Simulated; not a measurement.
**H$_{8}$N$_{2}$Si$_{2}$···HF: density, localisation and related maps**

```xyz
14

Si   -0.1263    0.0520    0.0398
Si   -0.2088    0.1179    2.2992
H    -1.5321   -0.2834    2.8768
H     0.8068   -0.7906    2.9637
H     0.1196    1.4881    2.8077
H     1.3198    0.1115   -0.3706
N    -0.8419    1.4681   -0.6646
H    -1.8109    1.6837   -0.4573
H    -0.2895    2.2998   -0.8430
N    -1.1378   -1.2520   -0.4828
H    -0.9232   -2.1663   -0.0963
H    -1.2812   -1.3243   -1.4873
F     1.1014   -2.3181    0.8894
H     1.2842   -2.0089    1.7434
```

Not at a stationary point (largest force 1.3 eV/Å).

Level of theory: RKS PBE0-D4/def2-SVP.

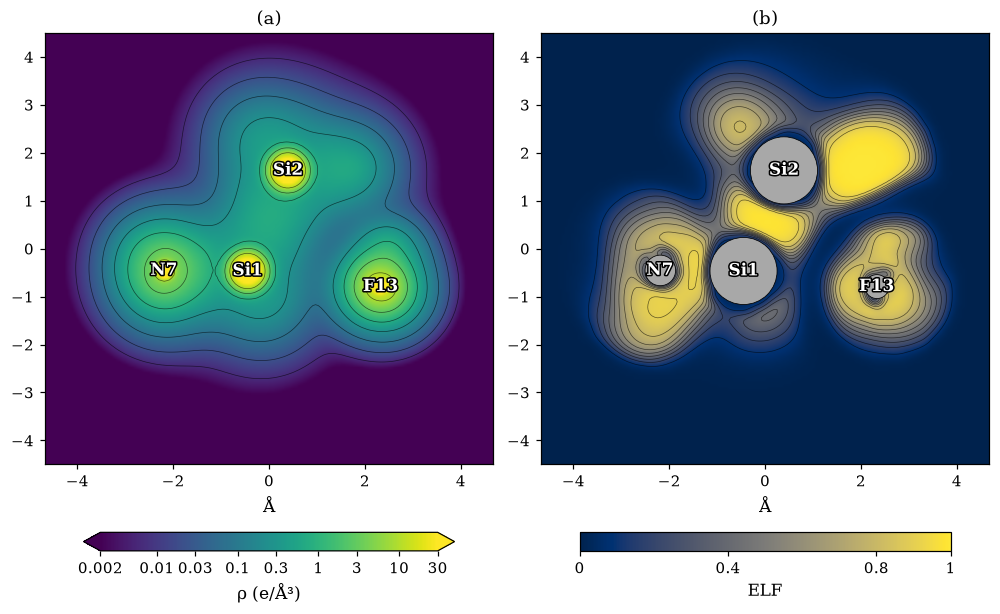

Figure 1. (a) total electron density; (b) electron localisation function on the plane of atoms Si2, Si1 and N7. Grey discs cover the atomic cores in the ELF map.

Q: What do the fields say about this system?

A: The section cuts through Si, N and F sites. Si–N (1.74 Å): the density is about 1.1 e/Å³ at the midpoint; the ELF peaks at about 0.90 between the atoms: a shared but strongly polarised pair. Si–Si (2.26 Å): ρ at the midpoint is about 0.74 e/Å³; the ELF peaks at about 1 between the atoms, as expected for a covalent bond. The ELF also peaks beside N7 and F13, away from the bonds: lone-pair regions.

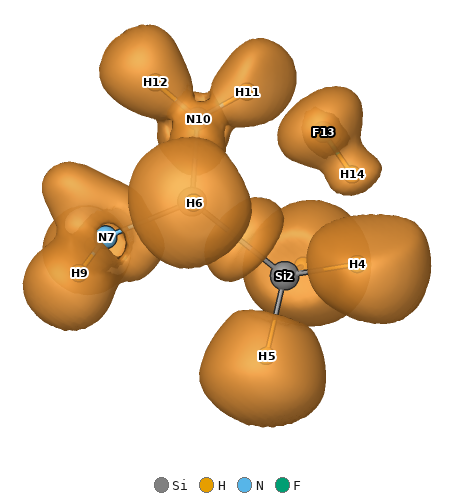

Figure 2. Isosurface of the electron localisation function at 0.75 (orange), seen at a tilt. Only the valence region is drawn (cores and ρ < 0.01 e/Å³ removed).

Q: Where are the electrons localised?

A: At this value the surface marks out one region between bonded Si–Si atoms (shared pairs), four regions around hydrogen nuclei, one joined region spread over several atoms (F, H), in which their bonds and any lone pairs are merged and two joined regions spread over several atoms (H, N), in which their bonds and any lone pairs are merged.


H4···H14 (1.79 Å): the ELF dips to about 0.10 between them. Si–N (1.73 Å): the ELF peaks at about 0.90 between the atoms; a shared but strongly polarised pair.

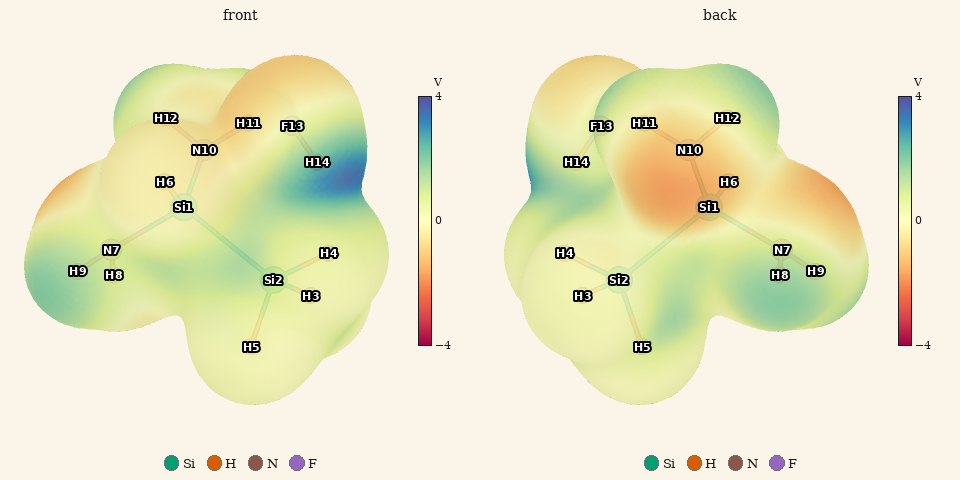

Figure 3. The molecular electrostatic potential painted on the density surface at 0.004 e/bohr³, seen from the front and from behind; the colour scale runs from red (negative) to blue (positive).

Q: Which sites attract a positive test charge, and which a negative one?

A: A positive charge is drawn to the negative regions and a negative charge to the positive ones. The most negative region (about −1.8 V, or −42 kcal/mol for a unit charge) lies over N10, the most positive (about +3.4 V, or +78 kcal/mol for a unit charge) over H14. N10 is a likely acceptor of a hydrogen bond.

The PBE0-D4/def2-SVP relaxation behind this (14 atoms in its input) took 11 s on 4 threads of AMD EPYC 9R45 (Zen 5), with a peak memory of 0.32 GiB. Launch command: `dft run input.yaml --threads 4 --pin off --max-ram 5120MiB --backend cpu --events-out ev --progress --plain --runs-dir out`. The host was shared with other jobs. The program was a development build.
